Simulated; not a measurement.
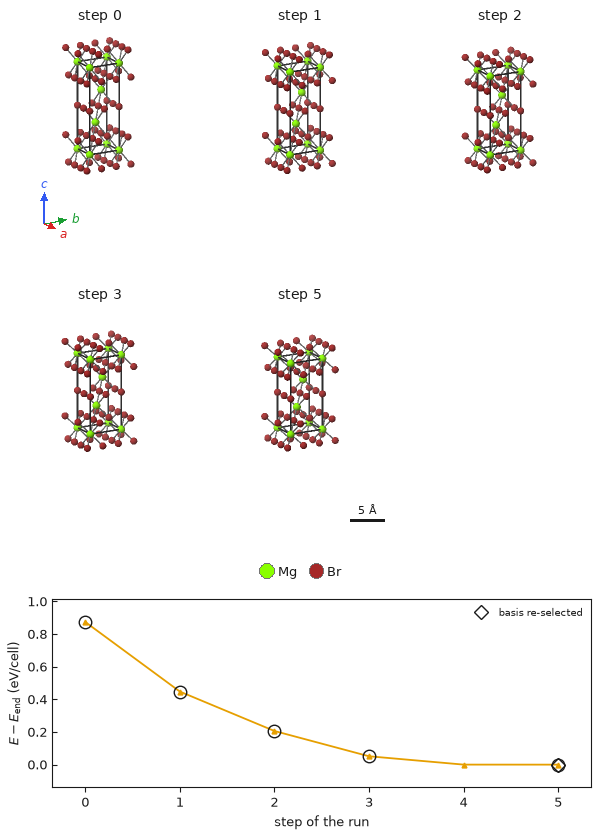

Frames of a relaxation of a crystal of MgBr4 (a generated structure, set up in R-3m) (coarse preliminary run), marked on the history of the run. A ball-and-stick model of the conventional cell (3 times the calculation's cell), seen slightly off an axis. Lengths and directions refer to the drawn axes.

Method: DFT PBE, scalar-relativistic, plane waves, PAW. Settings: plane-wave cutoff 420 eV; k-point mesh 3 × 3 × 3; occupations gaussian; smearing width 0.1 eV; no spin polarisation; cell and atoms relaxed; force threshold 0.04 eV/Å; at most 70 steps.

Q: Describe the path.

A: After 4 accepted moves (5 points after the start) the energy has fallen by 0.874 eV per cell of the calculation. All forces vanish by symmetry, so only the cell relaxes. Pressure: 0.69 GPa at the start and −0.03 GPa at the end. At 1 point the geometry stayed and the basis and grid were re-selected for the new cell (energy shift of 0.2 meV per cell of the calculation at most each time). The atoms keep their places relative to the cell (all moves are under 0.005 Å). The drawn cell changes as follows: a = b 6.349 → 6.868 Å (+8.2 %), c 13.086 → 10.638 Å (−18.7 %); the volume changes by −4.9 %. Among the contacts that change: Br–Mg 2.849 → 2.660 Å. Bond angles that change, for instance: Br–Mg–Br 112.3° → 99.6°, Br–Mg–Br 67.7° → 80.4°. The space group stays R-3m (No. 166). Energy changes below include the shifts from bases selected anew. From step 0 to 1: volume +0.3 %, energy −0.427 eV per cell of the calculation. From step 1 to 2: volume −2.8 %, energy −0.242 eV per cell of the calculation. From step 2 to 3: volume −2.6 %, energy −0.155 eV per cell of the calculation. From step 3 to 5: volume +0.2 %, energy −51.3 meV per cell of the calculation.

```json
{"step": "0", "E − E(0), meV/atom": "0.00", "pressure, GPa": "0.69", "volume, Å³/atom": "30.456", "note": ""}
{"step": "1", "E − E(0), meV/atom": "-85.30", "pressure, GPa": "-0.35", "volume, Å³/atom": "30.535", "note": ""}
{"step": "2", "E − E(0), meV/atom": "-133.64", "pressure, GPa": "-0.12", "volume, Å³/atom": "29.682", "note": ""}
{"step": "3", "E − E(0), meV/atom": "-164.62", "pressure, GPa": "0.22", "volume, Å³/atom": "28.910", "note": ""}
{"step": "4", "E − E(0), meV/atom": "-174.84", "pressure, GPa": "-0.04", "volume, Å³/atom": "28.970", "note": ""}
{"step": "5", "E − E(0), meV/atom": "-174.88", "pressure, GPa": "-0.03", "volume, Å³/atom": "28.970", "note": "same geometry, new basis"}
```

Cost: the PBE cell relaxation behind this (5 atoms in its input) took 10 s on one thread of Arm Neoverse V1, with a peak memory of 0.34 GiB. The command was `dft run input.yaml --threads 1 --pin off --max-ram 2560MiB --backend cpu --events-out ev --progress --plain --runs-dir out`. The host was shared with other jobs. The program was a development build.
